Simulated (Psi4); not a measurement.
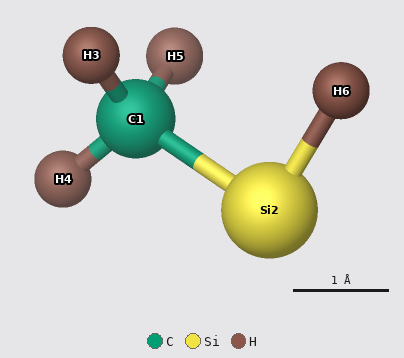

Fig. 1: The structure as given in the input (ball-and-stick view, seen at a tilt; atoms are numbered from 1 in the order of the input). Bond lengths as drawn: C–H 1.09 to 1.10 Å, C–Si 1.89 Å and H–Si 1.53 Å.

**CH$_{4}$Si: property calculation**

CH$_{4}$Si, SMILES C[SiH], computed with wB97M-V/4ZaPa-NR, RKS (Psi4 1.11).

The geometry comes from this level: PBE0-D4/def2-TZVP.

## The program's output
```
Psi4 1.11 release

   => Loading Basis Set <=

    Name: 4ZAPA-NR
    Role: ORBITAL
    Keyword: BASIS

         ---------------------------------------------------------
                                   SCF
                              RKS Reference
                        1 Threads,   1525 MiB Core
         ---------------------------------------------------------

  ==> Geometry <==

    Molecular point group: c1
    Full point group: C1

    Geometry (in Bohr), charge = 0, multiplicity = 1:

       Center              X                  Y                   Z               Mass
    ------------   -----------------  -----------------  -----------------  -----------------
         C           -1.194850494774    -0.761850669592    -1.824673291881    12.000000000000
         SI           0.715284665226     0.326253630408     0.995931918119    27.976926534650
         H           -3.204385254774    -0.845187589592    -1.318037721881     1.007825032230
         H           -0.611869984774    -2.594129119592    -2.566768741881     1.007825032230
         H           -1.063514534774     0.651664470408    -3.337399061881     1.007825032230
         H           -0.749442054774     2.802172800408     1.301500628119     1.007825032230

  Running in c1 symmetry.

  Rotational constants: A =      3.11498  B =      0.41558  C =      0.39296 [cm^-1]
  Rotational constants: A =  93384.65130  B =  12458.69114  C =  11780.53203 [MHz]
  Nuclear repulsion =   48.603693730984361

  Charge       = 0
  Multiplicity = 1
  Electrons    = 24
  Nalpha       = 12
  Nbeta        = 12

  ==> Algorithm <==

  SCF Algorithm Type is DF.
  DIIS enabled.
  MOM disabled.
  Fractional occupation disabled.
  Guess Type is SAD.
  Energy threshold   = 1.00e-06
  Density threshold  = 1.00e-06
  Integral threshold = 1.00e-12

  ==> Primary Basis <==

  Basis Set: 4ZAPA-NR
    Blend: 4ZAPA-NR
    Number of shells: 97
    Number of basis functions: 311
    Number of Cartesian functions: 374
    Spherical Harmonics?: true
    Max angular momentum: 4

  ==> DFT Potential <==

   => LibXC <=

    Version 7.1.2

   => Composite Functional: WB97M-V <=

    wB97M-V Hyb-GGA Exchange-Correlation Functional

    Deriv               =              1
    GGA                 =           TRUE
    Meta                =           TRUE

    Exchange Hybrid     =           TRUE
    MP2 Hybrid          =          FALSE

   => Exchange-Correlation Functionals <=

    1.0000   wB97M-V exchange-correlation functional

   => Exact (HF) Exchange <=

    0.8500            HF,LR [omega = 0.3000]
    0.1500               HF

   => LibXC Density Thresholds  <==

    XC_HYB_MGGA_XC_WB97M_V:  1.00E-13

   => VV10 Non-Local Parameters <=

    VV10 B              =     6.0000E+00
    VV10 C              =     1.0000E-02

   => Molecular Quadrature <=

    Radial Scheme          =       TREUTLER
    Pruning Scheme         =           NONE
    Nuclear Scheme         =       TREUTLER

    Blocking Scheme        =         OCTREE
    BS radius alpha        =              1
    Pruning alpha          =              1
    Radial Points          =             99
    Spherical Points       =            590
    Total Points           =         338262
    Total Blocks           =           2484
    Max Points             =            256
    Max Functions          =            311
    Weights Tolerance      =       1.00E-15

   => Loading Basis Set <=

    Name: (4ZAPA-NR AUX)
    Role: JKFIT
    Keyword: DF_BASIS_SCF

  ==> Integral Setup <==

  ==> DiskDFJK: Density-Fitted J/K Matrices <==

    J tasked:                  Yes
    K tasked:                  Yes
    wK tasked:                 Yes
    Omega:               3.000E-01
    Integrals threads:           1
    Memory [MiB]:              347
    Algorithm:                Disk
    Integral Cache:           NONE
    Schwarz Cutoff:          1E-12
    Fitting Condition:       1E-10

   => Auxiliary Basis Set <=

  Basis Set: (4ZAPA-NR AUX)
    Blend: AUG-CC-PV5Z-JKFIT
    Number of shells: 181
    Number of basis functions: 901
    Number of Cartesian functions: 1335
    Spherical Harmonics?: true
    Max angular momentum: 6

  Cached 11.1% of DFT collocation blocks in 0.747 [GiB].

  Minimum eigenvalue in the overlap matrix is 5.8926120634E-06.
  Reciprocal condition number of the overlap matrix is 3.8430518550E-07.
    Using symmetric orthogonalization.

  ==> Pre-Iterations <==

  SCF Guess: Superposition of Atomic Densities via on-the-fly atomic UHF (no occupation information).

   -------------------------
    Irrep   Nso     Nmo
   -------------------------
     A        311     311
   -------------------------
    Total     311     311
   -------------------------

  ==> Iterations <==

                           Total Energy        Delta E     RMS |[F,P]|

   @DF-RKS iter SAD:  -329.24325059852072   -3.29243e+02   0.00000e+00
   @DF-RKS iter   1:  -329.74546333978333   -5.02213e-01   1.98504e-03 ADIIS/DIIS
   @DF-RKS iter   2:  -329.81014849517834   -6.46852e-02   1.49451e-03 ADIIS/DIIS
   @DF-RKS iter   3:  -329.92057384401318   -1.10425e-01   1.26531e-04 ADIIS/DIIS
   @DF-RKS iter   4:  -329.92146348421079   -8.89640e-04   3.37063e-05 DIIS
   @DF-RKS iter   5:  -329.92155612314434   -9.26389e-05   6.74626e-06 DIIS
   @DF-RKS iter   6:  -329.92156390814074   -7.78500e-06   1.75399e-06 DIIS
   @DF-RKS iter   7:  -329.92156453270076   -6.24560e-07   4.43093e-07 DIIS
  Energy and wave function converged.

  ==> Post-Iterations <==

   Electrons on quadrature grid:
      Ntotal   =   23.9999978379 ; deviation = -2.162e-06

    Orbital Energies [Eh]
    ---------------------

    Doubly Occupied:

       1A    -66.415503     2A    -10.324349     3A     -5.445124
       4A     -3.764106     5A     -3.756486     6A     -3.753771
       7A     -0.819463     8A     -0.581572     9A     -0.511993
      10A     -0.506234    11A     -0.404793    12A     -0.309408

    Virtual:

      13A     -0.024513    14A      0.005528    15A      0.017066
      16A      0.019867    17A      0.020149    18A      0.046573
      19A      0.054515    20A      0.058805    21A      0.069247
      22A      0.069311    23A      0.072145    24A      0.078168
      25A      0.087775    26A      0.092205    27A      0.118227
      28A      0.125882    29A      0.134875    30A      0.145103
      31A      0.149353    32A      0.163035    33A      0.163148
      34A      0.177742    35A      0.207927    36A      0.213636
      37A      0.237502    38A      0.258871    39A      0.264564
      40A      0.275457    41A      0.278492    42A      0.283292
      43A      0.289022    44A      0.293299    45A      0.301037
      46A      0.323382    47A      0.330188    48A      0.338684
      49A      0.344032    50A      0.351043    51A      0.356890
      52A      0.374447    53A      0.376970    54A      0.389927
      55A      0.392826    56A      0.398841    57A      0.411225
      58A      0.423495    59A      0.435041    60A      0.437536
      61A      0.462335    62A      0.474821    63A      0.493240
      64A      0.504994    65A      0.522013    66A      0.523036
      67A      0.533505    68A      0.560028    69A      0.587725
      70A      0.603941    71A      0.611536    72A      0.626484
      73A      0.644119    74A      0.667864    75A      0.686571
      76A      0.690083    77A      0.694810    78A      0.729018
      79A      0.743561    80A      0.747747    81A      0.778283
      82A      0.787259    83A      0.800486    84A      0.823663
      85A      0.826760    86A      0.827248    87A      0.838445
      88A      0.873205    89A      0.880111    90A      0.910854
      91A      0.923019    92A      0.946869    93A      0.953364
      94A      0.956122    95A      0.960050    96A      0.968388
      97A      0.990431    98A      1.015962    99A      1.038057
     100A      1.041387   101A      1.053821   102A      1.054559
     103A      1.082232   104A      1.098127   105A      1.103648
     106A      1.108214   107A      1.120269   108A      1.137252
     109A      1.155248   110A      1.175474   111A      1.188859
     112A      1.206778   113A      1.224069   114A      1.245721
     115A      1.271139   116A      1.299869   117A      1.303351
     118A      1.313012   119A      1.324605   120A      1.346241
     121A      1.360944   122A      1.370079   123A      1.401311
     124A      1.435868   125A      1.449660   126A      1.477713
     127A      1.484784   128A      1.525808   129A      1.555543
     130A      1.592697   131A      1.609010   132A      1.638169
     133A      1.654623   134A      1.698825   135A      1.729864
     136A      1.760326   137A      1.792159   138A      1.801065
     139A      1.883333   140A      1.891768   141A      1.932984
     142A      1.950209   143A      1.983212   144A      2.007404
     145A      2.049463   146A      2.103665   147A      2.214292
     148A      2.223882   149A      2.280065   150A      2.293799
     151A      2.303385   152A      2.309055   153A      2.318625
     154A      2.355107   155A      2.379073   156A      2.397900
     157A      2.445823   158A      2.471924   159A      2.495561
     160A      2.500179   161A      2.513241   162A      2.530708
     163A      2.567674   164A      2.569569   165A      2.599800
     166A      2.607081   167A      2.636846   168A      2.665215
     169A      2.673571   170A      2.708545   171A      2.717843
     172A      2.744807   173A      2.747796   174A      2.779718
     175A      2.786537   176A      2.799891   177A      2.818034
     178A      2.848205   179A      2.852565   180A      2.887290
     181A      2.908620   182A      3.024240   183A      3.067429
     184A      3.081170   185A      3.144525   186A      3.181230
     187A      3.202279   188A      3.212074   189A      3.246274
     190A      3.260606   191A      3.276802   192A      3.299921
     193A      3.339637   194A      3.387197   195A      3.421331
     196A      3.504011   197A      3.505248   198A      3.541009
     199A      3.581114   200A      3.629639   201A      3.637640
     202A      3.728049   203A      3.819856   204A      3.821741
     205A      3.867979   206A      3.921969   207A      4.079613
     208A      4.096717   209A      4.147951   210A      4.235574
     211A      4.351465   212A      4.375030   213A      4.917836
     214A      5.227612   215A      5.252599   216A      5.377551
     217A      5.381317   218A      5.450307   219A      5.490653
     220A      5.501294   221A      5.534987   222A      5.711166
     223A      5.724848   224A      5.756053   225A      5.760561
     226A      5.783140   227A      5.803152   228A      5.847343
     229A      5.852049   230A      5.933325   231A      6.006349
     232A      6.016737   233A      6.051896   234A      6.097473
     235A      6.102210   236A      6.160742   237A      6.176701
     238A      6.201907   239A      6.209011   240A      6.259651
     241A      6.296431   242A      6.386209   243A      6.440823
     244A      6.457767   245A      6.512260   246A      6.524115
     247A      6.546941   248A      6.564725   249A      6.673712
     250A      6.746700   251A      6.777247   252A      6.803184
     253A      6.823291   254A      6.942377   255A      7.032713
     256A      7.159319   257A      7.364834   258A      7.442513
     259A      7.452794   260A      7.491711   261A      7.553053
     262A      7.680330   263A      7.715442   264A      7.752428
     265A      7.788110   266A      8.119669   267A      8.120138
     268A      8.170483   269A      8.184221   270A      8.217172
     271A      8.224881   272A      8.274601   273A      8.348205
     274A      8.412438   275A      8.428652   276A      8.489308
     277A      8.499472   278A      8.520283   279A      8.541266
     280A      8.554568   281A      8.620217   282A      8.625806
     283A      8.643927   284A      8.728630   285A      8.872896
     286A      8.887434   287A      8.973623   288A      9.006493
     289A      9.021618   290A      9.083119   291A      9.169693
     292A      9.254783   293A      9.311482   294A      9.334309
     295A      9.391445   296A      9.406825   297A      9.956436
     298A     10.303266   299A     10.314293   300A     10.370455
     301A     10.389062   302A     10.464121   303A     10.737489
     304A     10.814741   305A     10.855707   306A     10.967654
     307A     12.283686   308A     12.735798   309A     12.783494
     310A     26.208601   311A     44.518298

    Final Occupation by Irrep:
              A
    DOCC [    12 ]
    NA   [    12 ]
    NB   [    12 ]

  @DF-RKS Final Energy:  -329.92156453270076

   => Energetics <=

    Nuclear Repulsion Energy =             48.6036937309843609
    One-Electron Energy =                -551.0180107026814085
    Two-Electron Energy =                 192.9906849583904318
    DFT Exchange-Correlation Energy =     -20.5968296900512371
    Empirical Dispersion Energy =           0.0000000000000000
    VV10 Nonlocal Energy =                  0.0988971706571562
    Total Energy =                       -329.9215645327007564

Computation Completed

Properties will be evaluated at   0.000000,   0.000000,   0.000000 [a0]

Properties computed using the SCF density matrix

 Multipole Moments:

 ------------------------------------------------------------------------------------
     Multipole            Electronic (a.u.)      Nuclear  (a.u.)        Total (a.u.)
 ------------------------------------------------------------------------------------

 L = 1.  Multiply by 2.5417464519 to convert [e a0] to [Debye]
 Dipole X            :          2.5463840           -2.7843295           -0.2379455
 Dipole Y            :         -0.0869173            0.0109674           -0.0759499
 Dipole Z            :          2.6188025           -2.9256978           -0.3068953
 Magnitude           :                                                    0.3956907

 ------------------------------------------------------------------------------------

	total time  =        153 seconds =       2.55 minutes

Properties will be evaluated at   0.000000,   0.000000,   0.000000 [a0]
OEProp: No title given, name of density matrix used for the following properties is 'SCF density'

 Multipole Moments:

 ------------------------------------------------------------------------------------
     Multipole            Electronic (a.u.)      Nuclear  (a.u.)        Total (a.u.)
 ------------------------------------------------------------------------------------

 L = 1.  Multiply by 2.5417464519 to convert [e a0] to [Debye]
 Dipole X            :          2.5463840           -2.7843295           -0.2379455
 Dipole Y            :         -0.0869173            0.0109674           -0.0759499
 Dipole Z            :          2.6188025           -2.9256978           -0.3068953
 Magnitude           :                                                    0.3956907

 L = 2.  Multiply by 1.3450342976 to convert [e a0^2] to [Debye ang]
 Quadrupole XX       :        -44.8243249           28.0640527          -16.7602723
 Quadrupole XY       :         -9.0672767           10.2313406            1.1640639
 Quadrupole XZ       :        -33.0080400           31.4225208           -1.5855192
 Quadrupole YY       :        -37.4907359           20.6933656          -16.7973703
 Quadrupole YZ       :        -22.6781040           22.1344250           -0.5436790
 Quadrupole ZZ       :        -71.5151379           55.0205827          -16.4945551
 Traceless XX        :          6.4524080           -6.5286143           -0.0762064
 Traceless YY        :         13.7859970          -13.8993014           -0.1133044
 Traceless ZZ        :        -20.2384050           20.4279157            0.1895108

 ------------------------------------------------------------------------------------
  Mulliken Charges: (a.u.)
   Center  Symbol    Alpha    Beta     Spin     Total
       1     C     3.07458  3.07458  0.00000 -0.14917
       2    SI     7.07545  7.07545  0.00000 -0.15091
       3     H     0.45894  0.45894  0.00000  0.08212
       4     H     0.48932  0.48932  0.00000  0.02136
       5     H     0.45898  0.45898  0.00000  0.08205
       6     H     0.44273  0.44273  0.00000  0.11455

   Total alpha = 12.00000, Total beta = 12.00000, Total charge =  0.00000

  Lowdin Charges: (a.u.)
   Center  Symbol    Alpha    Beta     Spin     Total
       1     C     2.92974  2.92974  0.00000  0.14052
       2    SI     6.44860  6.44860  0.00000  1.10281
       3     H     0.62843  0.62843  0.00000 -0.25686
       4     H     0.63896  0.63896  0.00000 -0.27791
       5     H     0.62850  0.62850  0.00000 -0.25700
       6     H     0.72577  0.72577  0.00000 -0.45155

  Total alpha = 12.00000, Total beta = 12.00000, Total charge =  0.00000

    Psi4 run time: 0:02:33.35
```

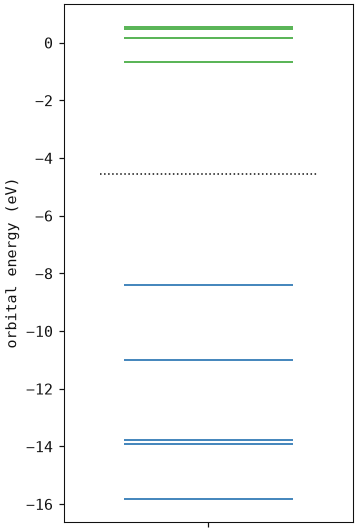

Fig. 2: Orbital energies near the frontier; the dotted line parts filled from empty levels, and levels within 0.02 eV of each other stand side by side. Highest filled −8.42 eV, lowest empty −0.67 eV, 7.75 eV apart.

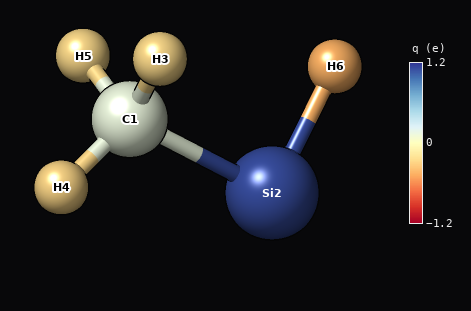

Fig. 3: Löwdin charges, as the colour of each atom (ball-and-stick view, seen at a tilt; atoms are numbered from 1 in the order of the input). By element: C +0.14, Si +1.10 and H −0.45 to −0.26 e.

This output came from the following input.

## Input (job.in)
```
memory 1600 MB

molecule {
  0 1
  C     -0.17668939    -0.69163976    -0.69976558
  Si     1.73344577     0.39646454     2.12083963
  H     -2.18622415    -0.77497668    -0.19313001
  H      0.40629112    -2.52391821    -1.44186103
  H     -0.04535343     0.72187538    -2.21249135
  H      0.26871905     2.87238371     2.42640834
  units bohr
  symmetry c1
}

set {
  basis                4ZaPa-NR
  reference            rks
  puream               true
  scf_type             df
  dft_radial_points    99
  dft_spherical_points 590
}

energy_value, wavefunction = energy("wb97m-v", return_wfn=True)
oeprop(wavefunction, "DIPOLE", "QUADRUPOLE", "MULLIKEN_CHARGES", "LOWDIN_CHARGES")
```

Launch command:
```bash
psi4 -n 1 job.in job.out
```

## Results in brief

- outcome: converged
- total energy: −329.921565 hartree
- basis functions: 311
- HOMO: −8.42 eV
- LUMO: −0.67 eV
- dipole moment: 1.01 D
- hardware: 1 thread of Intel Xeon (Sapphire Rapids), 12 GiB of memory available, shared host
- wall time: 2.6 min
- peak memory: 1.5 GiB
